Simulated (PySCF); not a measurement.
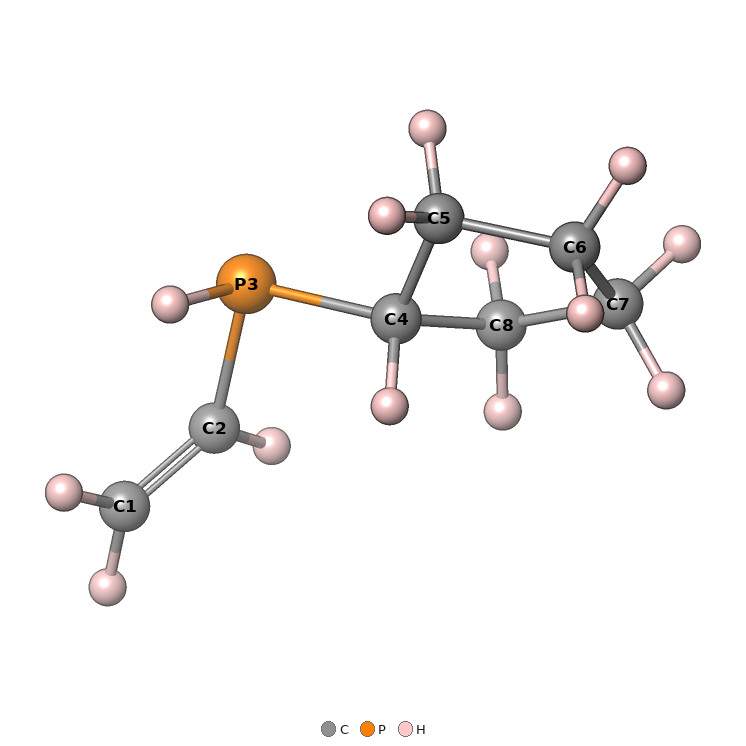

Distant atoms are faded towards the background colour. Computed geometry: PBE0-D3(BJ)/def2-SVP optimisation. No frequency run is at hand to confirm it as a minimum.

**How is the 5-membered ring C4–C5–C6–C7–C8 puckered?**

It is between envelope and twist. The Cremer–Pople amplitude Q is 0.41 Å.

**Give the torsion angles round the ring, beginning with the bond from its second to its third atom.**

32°, −9°, −17°, 37°, −42°.

Time and hardware: the PBE0-D3(BJ)/def2-SVP geometry optimisation behind this (21 atoms in its input) needed 92 s on one thread of Intel Xeon 6975P-C, with a peak memory of 0.81 GiB. The host was shared with other jobs.
